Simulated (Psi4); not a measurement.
**CH3BCl (SMILES C[B]Cl): U-wB97X-D/aug-pcseg-0 (density fitting, stability analysis check)**

Aim: the energy change on altering one bond length of CH3BCl at U-wB97X-D/aug-pcseg-0 (density fitting, stability analysis check), from 2 runs. 

The calculation is run with Psi4 1.11.

**1. Starting point**

CH3BCl: 6 atoms, total charge 0, spin state doublet. SMILES: `C[B]Cl`. Geometry: relaxed at PBE0-D4/def2-TZVP.

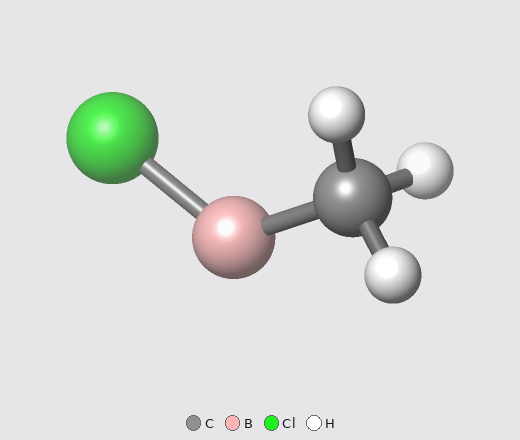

The structure, seen from a chosen angle (carbon grey, boron pink, chlorine green, hydrogen white).

**2. The stability of the SCF solution at U-wB97X-D/aug-pcseg-0 (density fitting, stability analysis check)**

Input file ch3bcl.py:

```python
import psi4

psi4.set_memory(1600000000)
psi4.set_num_threads(1)
psi4.core.set_output_file('run.log', False)

m = psi4.geometry("""
0 2
C
B 1 1.543797
Cl 2 1.72746 1 126.06889
H 1 1.099341 2 106.46066 3 -89.20157
H 1 1.094721 4 107.2451 2 -121.46559
H 1 1.091132 5 109.94783 4 115.48294
""")

psi4.set_options({
    'basis': 'aug-pcseg-0',
    'reference': 'uks',
    'stability_analysis': 'check',
})

e, wfn = psi4.energy("wb97x-d", molecule=m, return_wfn=True)
print(f'wb97x-d energy: {e:.10f} Eh')
```

Launch:

```console
$ python ch3bcl.py
```

run.log:

```text
[...]
  Running in c1 symmetry.
[...]
  Nuclear repulsion =   76.029339868728272
[...]
  Multiplicity = 2
[...]
  Nalpha       = 16
  Nbeta        = 15
[...]
    Number of basis functions: 52
[...]
   @DF-UKS iter   1:  -524.02796463022742   -3.07376e-01   1.15944e-02 ADIIS/DIIS
[...]
   @DF-UKS iter   8:  -524.20256113274729   -1.55021e-07   9.16018e-07 DIIS
[...]
   @S^2 Observed:                7.522230832E-01
[...]
    Orbital Energies [Eh]
    ---------------------
    Alpha Occupied:
       1A   -101.683651     2A    -10.299368     3A     -9.497810
       4A     -7.374824     5A     -7.368484     6A     -7.367205
       7A     -6.949218     8A     -0.970433     9A     -0.831480
      10A     -0.583994    11A     -0.528716    12A     -0.521991
      13A     -0.496744    14A     -0.450105    15A     -0.440762
      16A     -0.284247
    Alpha Virtual:
      17A      0.005564    18A      0.041400    19A      0.065789
      20A      0.066250    21A      0.074029    22A      0.095785
      23A      0.100443    24A      0.108781    25A      0.164666
[...]
  @DF-UKS Final Energy:  -524.20256113274729
   => Energetics <=
    Nuclear Repulsion Energy =             76.0293398687282718
    One-Electron Energy =                -870.5219560186003491
    Two-Electron Energy =                 298.0341998641975465
    DFT Exchange-Correlation Energy =     -27.7430954738168509
    Empirical Dispersion Energy =          -0.0010493732558970
    VV10 Nonlocal Energy =                  0.0000000000000000
    Total Energy =                       -524.2025611327472916
[...]
 Multipole Moments:
 ------------------------------------------------------------------------------------
     Multipole            Electronic (a.u.)      Nuclear  (a.u.)        Total (a.u.)
 ------------------------------------------------------------------------------------
 L = 1.  Multiply by 2.5417464519 to convert [e a0] to [Debye]
 Dipole X            :         -0.0891338            0.1274951            0.0383613
 Dipole Y            :         -1.8648470            2.0373909            0.1725438
 Dipole Z            :          5.7760668           -6.5415393           -0.7654725
 Magnitude           :                                                    0.7856152
[...]
```

On the terminal:

```text
wb97x-d energy: -524.2025611327 Eh
```

It took 8.7 s on 1 thread of Intel Xeon 6975P-C (Granite Rapids), shared host; peak memory 0.4 GiB.

**3. The distorted shape**

Input file calc.in:

```
memory 1600 MB

molecule molecule1 {
  0 2
  C     -0.775102     1.709905    -0.792502
  B      0.195300    -1.059500     0.167700
  Cl     1.467800    -1.355700     1.297800
  H     -1.558702     2.026405    -0.089402
  H      0.008998     2.473505    -0.769802
  H     -1.237202     1.680105    -1.780502
}

set basis aug-pcseg-0
set reference uks
set stability_analysis check

e, wfn = energy('wb97x-d', return_wfn=True)
print_variables()
```

Launch:

```console
$ psi4 -n 1 calc.in calc.out
```

calc.out:

```text
[...]
  Running in c1 symmetry.
[...]
  Nuclear repulsion =   61.034198012441877
[...]
  Multiplicity = 2
[...]
  Nalpha       = 16
  Nbeta        = 15
[...]
    Number of basis functions: 52
[...]
   @DF-UKS iter   1:  -523.63465989994381   -4.60567e-01   1.45478e-02 ADIIS/DIIS
[...]
   @DF-UKS iter  13:  -524.07619603511091   -2.97410e-07   9.69964e-07 DIIS
[...]
   @S^2 Observed:                7.902044882E-01
[...]
    Orbital Energies [Eh]
    ---------------------
    Alpha Occupied:
       1A   -101.713857     2A    -10.315000     3A     -9.529056
       4A     -7.404899     5A     -7.399388     6A     -7.399265
       7A     -6.991883     8A     -1.000068     9A     -0.792877
      10A     -0.597310    11A     -0.498767    12A     -0.490852
      13A     -0.482532    14A     -0.481955    15A     -0.379708
      16A     -0.321214
    Alpha Virtual:
      17A     -0.010641    18A      0.001391    19A      0.046123
      20A      0.064660    21A      0.076052    22A      0.078601
      23A      0.098474    24A      0.105794    25A      0.114785
[...]
  @DF-UKS Final Energy:  -524.07619603511091
   => Energetics <=
    Nuclear Repulsion Energy =             61.0341980124418768
    One-Electron Energy =                -840.1221937636323673
    Two-Electron Energy =                 282.6308074236952734
    DFT Exchange-Correlation Energy =     -27.6180167774367291
    Empirical Dispersion Energy =          -0.0009909301789225
    VV10 Nonlocal Energy =                  0.0000000000000000
    Total Energy =                       -524.0761960351109110
[...]
 Multipole Moments:
 ------------------------------------------------------------------------------------
     Multipole            Electronic (a.u.)      Nuclear  (a.u.)        Total (a.u.)
 ------------------------------------------------------------------------------------
 L = 1.  Multiply by 2.5417464519 to convert [e a0] to [Debye]
 Dipole X            :          4.7969450           -4.7822611            0.0146839
 Dipole Y            :         -8.2442170            8.5448855            0.3006686
 Dipole Z            :          4.4104432           -4.3647595            0.0456837
 Magnitude           :                                                    0.3044736
[...]
```

It took 11 s on 1 thread of Intel Xeon 6975P-C (Granite Rapids), shared host; peak memory 0.39 GiB.

**4. Summary of results**

Level: U-wB97X-D/aug-pcseg-0 (density fitting, stability analysis check).

| quantity | value |
| --- | --- |
| first shape: total energy | -524.20256 Eh |
| first shape: dipole moment | 2.00 D |
| first shape: HOMO energy (highest over α and β) | -7.73 eV |
| first shape: LUMO energy (lowest over α and β) | -0.29 eV |
| first shape: dispersion energy | -2.76 kJ/mol |
| first shape: ⟨S²⟩ | 0.752 |
| distorted shape: total energy | -524.07620 Eh |
| distorted shape: dipole moment | 0.77 D |
| distorted shape: HOMO energy (highest over α and β) | -8.74 eV |
| distorted shape: LUMO energy (lowest over α and β) | -1.05 eV |
| distorted shape: dispersion energy | -2.60 kJ/mol |
| distorted shape: ⟨S²⟩ | 0.790 |
| energy change with the C1–B2 bond stretched from 1.544 to 3.088 Å | 3.439 eV |

With the C1–B2 bond stretched from 1.544 to 3.088 Å the energy rises by 3.44 eV (79 kcal/mol). The first shape isn't relaxed at this level, so the change isn't measured from a minimum.
